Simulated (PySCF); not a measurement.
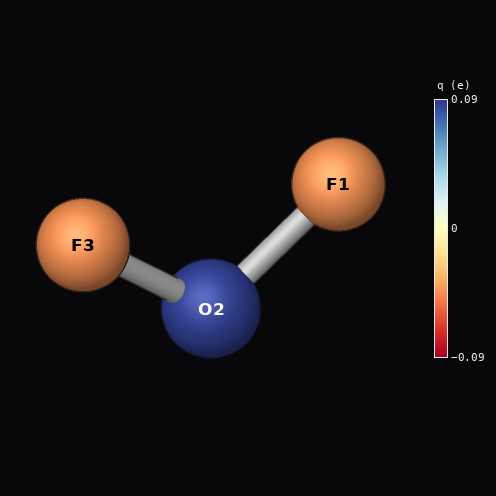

Atoms are coloured by their Hirshfeld charges. The computed structure is the end point of a PBE0-D3(BJ)/def2-SVP optimisation. No frequency run is at hand to confirm it as a minimum. Method: PBE0/pcSseg-1, gas phase (PySCF 2.14.0).

Give the Hirshfeld charges atom by atom.

```
atom  value (e)
  F1      −0.04
  O2       0.09
  F3      −0.04
```

Cost: the PBE0/pcSseg-1 NMR shielding run behind this (3 atoms in its input) took 1.8 s on one thread of Arm Neoverse V1, with a peak memory of 0.27 GiB. The host was shared with other jobs.
